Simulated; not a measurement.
## Single-point calculation of Al

- system: Al (P6₃/mmc, 4 atoms in the cell)
- method: DFT, PBEsol, plane waves, PAW

The structure was built on a prototype by a generator; it need not be a known phase. The run did not end well. Figures and captions count atoms from 1; the log counts them from 0 in places.

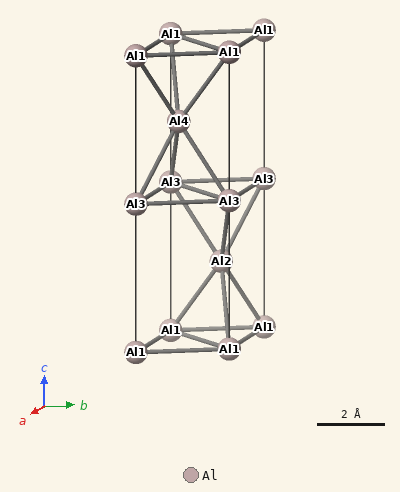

Fig. 1: The structure as given in the input (ball-and-stick view of the cell of the calculation, seen slightly off an axis; atoms are numbered from 1 in the order of the input).

## The input
```yaml
crystal:
  lattice:
    - [2.8473180128, 0.0, 0.0]
    - [-1.4236590064, 2.4658497317, 0.0]
    - [0.0, 0.0, 9.2481525527]
  atoms:
    - { symbol: Al, position: [0.0, 0.0, 0.0] }
    - { symbol: Al, position: [0.3333333333, 0.6666666667, 0.25] }
    - { symbol: Al, position: [0.0, 0.0, 0.5] }
    - { symbol: Al, position: [0.6666666667, 0.3333333333, 0.75] }
  symmetry: { detect: false }
basis:
  ecutwfc: 420
kpoints:
  mp_grid: { grid: [30, 30, 10], shift: [0.5, 0.5, 0.5] }
hamiltonian:
  xc: pbesol
scf:
  occupations: { method: gaussian, width: 0.1 }
  lower_state_search: "off"
output:
  forces: true
  eigenvalues: true
  stress: true
```

Machine: 4 threads of Arm Neoverse V1, 24 GiB of memory available, shared host.

Command:
```bash
dft run input.yaml --threads 4 --pin off --max-ram 12288MiB --backend cpu --events-out ev --progress --plain --runs-dir out
```

## What the program printed
```
Engine: dft, aarch64-unknown-linux-gnu
Pseudopotentials: kind: paw
Pseudopotential: Al, paw, valence charge 3, recommended cutoff 420 eV (normal), Al.paw
Functional definition: PBEsol
  exchange = pbesol_x
  correlation = pbesol_c
Crystal: 4 atoms, lattice volume = 64.932 Å³
Basis set: ecut = 420 eV, 1267 PW (Γ), exchange–correlation on 40×40×128 points (8 copies of the dense FFT grid, shifted against one another)
Bands: 10, of which v1, the nominal top of the filled ones, is band 6 counted from 1 (5 counted from 0)
Symmetry: 1 space group operations
k-points: 4500 of 9000 (time reversal used)
Non-local potential: Al, projectors of the file, l = 0: 2, l = 1: 2, l = 2: 1
PAW form: soft (Blöchl's): semilocal exchange-correlation on the pseudo side does not see the compensation charge
PAW frozen core: Al, regenerated for the run's functional, and the local potential with it (the file was generated under x = pbe(κ = 0.804, μ = 0.2195149727645171), c = pbe(β = 0.06672455060314922))
PAW one-centre angular grid: Al, 110 points (default); XC on 64 Gauss nodes
Initial density: superposition of atomic densities (neutral atoms: chi_scale 0, normalization atom), corrected by the library's trained network
Initial wavefunctions: pseudopotential atomic-orbital guess
Functional: x = pbesol(κ = 0.804, μ = 0.12345679012345678), c = pbesol(β = 0.046)
```

## What the run reported

- outcome: stopped at the time limit
- space group (tolerance 0.01 Å): P6₃/mmc (194)
- wall time: 56 s (CPU time 3.6 min)
- peak memory: 5.7 GiB

Settings chosen away from the usual ones: crystal.symmetry set to {"detect": false}; kpoints.mp_grid.shift set to [0.5, 0.5, 0.5]; scf.lower_state_search set to off. The run was cut off by its time limit, so the output is incomplete.
